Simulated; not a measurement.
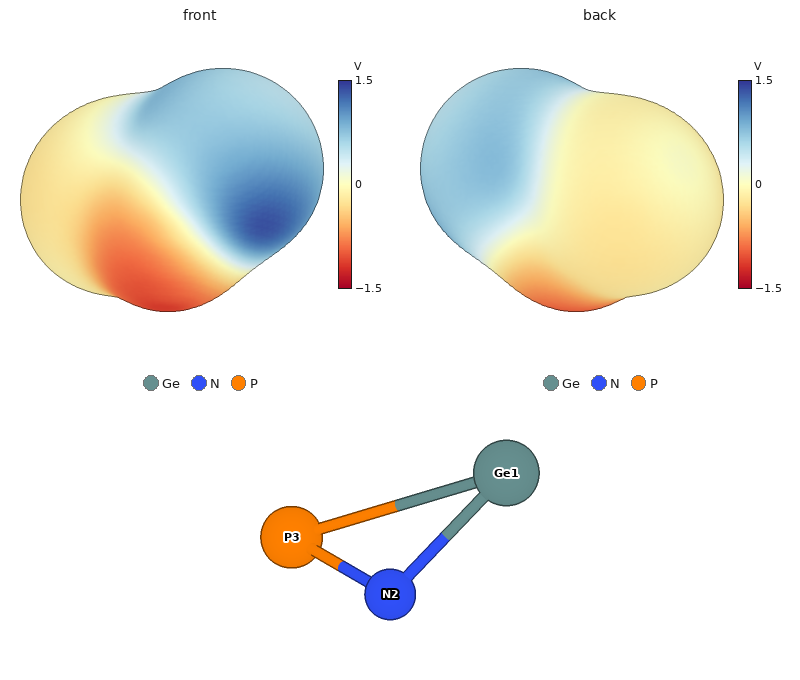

Figure. GeNP (triplet). The molecular electrostatic potential painted on the density surface at 0.001 e/bohr³, seen from the front and from behind; red is negative and blue positive. The bare structure is drawn below in the same view.

Geometry: r2SCAN-D4/def2-SVP.

Theory: isolated molecule in a Gaussian basis; Kohn-Sham density functional theory, functional PBE0.

Question: Describe the electrostatic potential map.

Answer: The most negative region (about −1.1 V) lies over N2, the most positive (about +1.3 V) over Ge1. N2 is a likely acceptor of a hydrogen bond.

Question: How polar is the molecule by this calculation?

Answer: Its dipole moment is 2.08 D.

The run behind this (3 atoms in its input) took 11 s of wall time on one thread of Intel Xeon Platinum 8259CL (Skylake/Cascade Lake). The host was shared, so the time is rough. The program was a development build.
